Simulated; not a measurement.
# Elastic response of random alloy of the diamond Si-Ge line, x = 0.625 (64 atoms), part 3 of 3

Aim: relax random alloy of the diamond Si-Ge line, x = 0.625 (64 atoms), then change its volume and shape to read moduli from the stress.

Kohn-Sham DFT, RPBE, PAW (set soft_2), plane waves.

The cell: 40 Ge and 24 Si. Sampling is at Γ alone.

So far. Step 11 (Compressed by 1 % along x): The relaxation converged after 2 steps, 1.0e-6 eV below its start, with a largest force component of 0.0081 eV/Å. Step 11 (Compressed by 1 % along x): Compressed by 1 % along x: the energy stands 0.0573 eV above that of the reference, at a pressure of 0.707 GPa.

## Step 12: Sheared by 2 % in xy

A shear of the relaxed cell gives the modulus that volume changes can't reach.

Contents of input.yaml:

```yaml
crystal:
  lattice:
    - [11.3785, 0.11299, -0.00092]
    - [0.11299, 11.37883, 0.00036]
    - [-0.00092, 0.00035, 11.37693]
  atoms:
    [... the 64 atom lines of step 4 ...]
kpoints:
  mp_grid: { grid: [1, 1, 1] }
hamiltonian:
  xc: rpbe
scf:
  occupations: { method: fixed }
output:
  forces: true
  eigenvalues: true
  stress: true
relax:
  f_tol: 0.05
  max_steps: 70
```

On the command line:

```bash
$ dft run input.yaml --threads 4 --pin off --max-ram 8192MiB --backend cpu --events-out ev --progress --plain --runs-dir out
```

Numbers of over 12 decimals in the logs are rounded to 6 here.

The log of the run:

```text
[...]
Crystal: 64 atoms, lattice volume = 1472.872 Å³
Basis set: ecut = 420 eV, 28737 PW (Γ), exchange–correlation on 160×160×160 points (8 copies of the dense FFT grid, shifted against one another)
Bands: 394, of which v1, the nominal top of the filled ones, is band 328 counted from 1 (327 counted from 0)
Symmetry: 1 space group operations
[...]
k-points: 1
[...]
SCF iter   1: F=—  HF=-187353.281530 eV  |F-HF|=—  |Δ(HF+E_count)|=         —  Δρ=3.58e-3  dr2=1.15e-1  ethr=1.77e-3  ⟨swp⟩=4.0  Hψ=1235  notcnv=0  defer=62
[...]
SCF iter   7: F=—  HF=-187353.285264 eV  |F-HF|=—  |Δ(HF+E_count)|=   1.32e-4  Δρ=1.62e-5  dr2=9.91e-6  ethr=7.61e-9  ⟨swp⟩=12.0  Hψ=1927  notcnv=0
SCF iter   8: F=-187353.285272 eV  HF=-187353.285272 eV  |F-HF|=2.95e-7  |Δ(HF+E_count)|=   7.30e-6  Δρ=5.28e-6  dr2=7.98e-7  ethr=1.51e-9  ⟨swp⟩=3.0  Hψ=1290  notcnv=0
SCF 1 converged in 8 iterations: F = -187353.285272 eV  dr2 = 7.98e-7
[...]
relax step   1: F+E_penalty+E_count = -187353.28527195 eV  Δ(F+E_penalty+E_count) = +0.000e0 eV  max|allowed force component| = 1.629e-1 eV/Å  Δτ_max = 0.0000 Å  (8 SCF iters, dr2 threshold 6.25e-5 eV, accepted)
[...]
SCF iter   1: F=—  HF=-187353.312501 eV  |F-HF|=—  |Δ(HF+E_count)|=         —  Δρ=6.39e-4  dr2=2.08e-3  ethr=3.14e-7  ⟨swp⟩=2.0  Hψ=1045  notcnv=0  defer=64
[...]
SCF iter   6: F=—  HF=-187353.313622 eV  |F-HF|=—  |Δ(HF+E_count)|=   5.56e-7  Δρ=2.38e-6  dr2=1.45e-7  ethr=2.33e-10  ⟨swp⟩=2.0  Hψ=437  notcnv=0  defer=62
SCF iter   7: F=-187353.313622 eV  HF=-187353.313622 eV  |F-HF|=8.15e-9  |Δ(HF+E_count)|=   2.32e-7  Δρ=9.36e-7  dr2=2.71e-8  ethr=1.52e-11  ⟨swp⟩=11.0  Hψ=1589  notcnv=0
SCF 2 converged in 7 iterations: F = -187353.313622 eV  dr2 = 2.71e-8
relax step   2: F+E_penalty+E_count = -187353.31362211 eV  Δ(F+E_penalty+E_count) = -2.835e-2 eV  max|allowed force component| = 3.166e-2 eV/Å  Δτ_max = 0.0091 Å  (7 SCF iters, accepted)
SCF converged after 7 iterations
Free energy (F): -187353.313622 eV
[...]
Internal energy: -187353.313622 eV  (E = F + TS)
E sigma→0 (E₀):  -187353.313622 eV
Fermi energy:    7.254008 eV
[...]
Σ components = -187353.313622   (vs F -187353.313622, Δ=0.00e0)
--- Forces (eV/Å), atoms counted from 1 ---
  atom   1  Ge    -0.00066625    -0.00027114    -0.02752769
  atom   2  Ge     0.00502808     0.00322791     0.02090947
  atom   3  Ge     0.00189915    -0.00261160    -0.00689518
  atom   4  Si    -0.00143345     0.00076613     0.00209094
[...]
atom  64  Ge     0.00210875     0.00402399     0.02536495
  max |Σ_I F_I| component: 4.98e-6 eV/Å
--- Stress (GPa, compression-positive) ---
        0.023855      -1.307014      -0.000741
       -1.307014       0.023988      -0.004016
       -0.000741      -0.004016       0.002638
  P = ⅓ Tr σ = 0.0168 GPa (0.168 kbar)
--- Band table (eV) ---
[...]
--- Relaxed structure (2 steps of the walk, 2 accepted, 0 SCFs on fresh bases) ---
  F+E_penalty+E_count = -187353.31362211 eV   max|allowed force component| = 3.166e-2 eV/Å
  atoms:
    - { symbol: Ge, position: [0.000220374, 0.999133, 0.00151183] }
    - { symbol: Ge, position: [0.125991, 0.127974, 0.123914] }
    - { symbol: Ge, position: [0.997712, 0.252059, 0.253634] }
    - { symbol: Si, position: [0.125655, 0.372399, 0.377328] }
[...]
- { symbol: Ge, position: [0.877449, 0.877491, 0.620605] }
```

Wall time 37 s (4 threads of Arm Neoverse V1, shared host); peak memory 1.9 GiB.

The relaxation converged after 2 steps, 0.0283 eV below its start, with a largest force component of 0.032 eV/Å.

Sheared by 2 % in xy: the energy stands 0.122 eV above that of the reference, at a pressure of 0.0168 GPa.

## Step 13: Pressure against volume

Atoms are relaxed at each volume, in the scaled cell.

```tsv
volume change (%)	volume (Å³/atom)	energy change (meV/atom)	pressure (GPa)	largest move on relaxing (Å)	bonds	gap (eV)
-10	20.714	59.72	9.16	0.01	128	0.558
-6	21.635	19.85	4.88	0.00	128	0.567
-3	22.325	4.67	2.24	0.00	128	0.504
+0	23.016	0.00	0.00	-	128	0.426
+3	23.706	4.18	-1.89	0.00	128	0.335
+6	24.397	15.81	-3.48	0.01	128	0.153
```

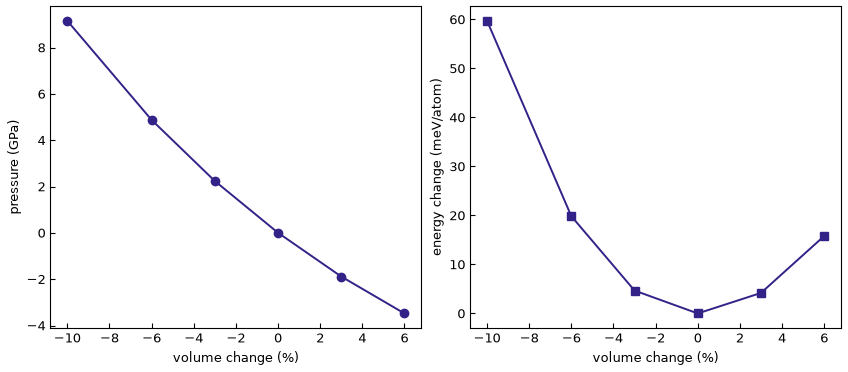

Pressure and energy against volume.

## Step 14: Uniaxial strain and shear

Stress (GPa, compression positive) less that of the relaxed cell, atoms relaxed:

```tsv
strain	xx	yy	zz	xy	energy change (meV/atom)
stretched by 1 % along x	-1.228	-0.388	-0.389	0.000	0.88
compressed by 1 % along x	1.252	0.427	0.428	0.000	0.90
sheared by 2 % in xy	0.019	0.019	-0.001	-1.312	1.91
```

## Step 15: What came out

The bulk modulus, from the slope of pressure against ln V over the three points nearest the relaxed volume, is 68.8 GPa; a quadratic over all points gives a pressure derivative of about 4.9. The gap goes from 0.558 eV at the smallest volume to 0.153 eV at the largest, -2.4 eV per unit of ln V by a straight line, not monotonically (lowest 0.153, highest 0.567 eV), on the run's k-points. In the Cartesian axes of the cell, finite differences give C11 = 124, C12 = 40.8, C13 = 40.9 and C66 = 65.6 GPa (the shear of 2 % is the engineering strain, εxy = 0.01). The mean of C11, C12 and C13, which equals the bulk modulus in a cubic or isotropic solid, is 68.6 GPa: it agrees with the bulk modulus within 10 %.

**Limits.** Strains are finite and relaxations stop at the force tolerance of the input, which can leave moduli too stiff; they are those of a static cell at zero temperature. Volumes are changed with the cell's shape held, so in an anisotropic solid the modulus lies over the one under free hydrostatic load. The program notes that the SCF threshold of the relaxations is loose for the stress. The host structure and its lattice constant were typed by rule, without a check against the phase diagram.

The DFT runs together took 6.3 min of wall time.

[Logs are printed without paths, hosts, clocks, repeated set-up lines and the standing remarks that a program may print on its own settings, such as how far it seeks lower states.]

[Hosts, paths, dates, database ids (printed as entryN), source tags and the programs' standing remarks are cut or masked in the printed files.]
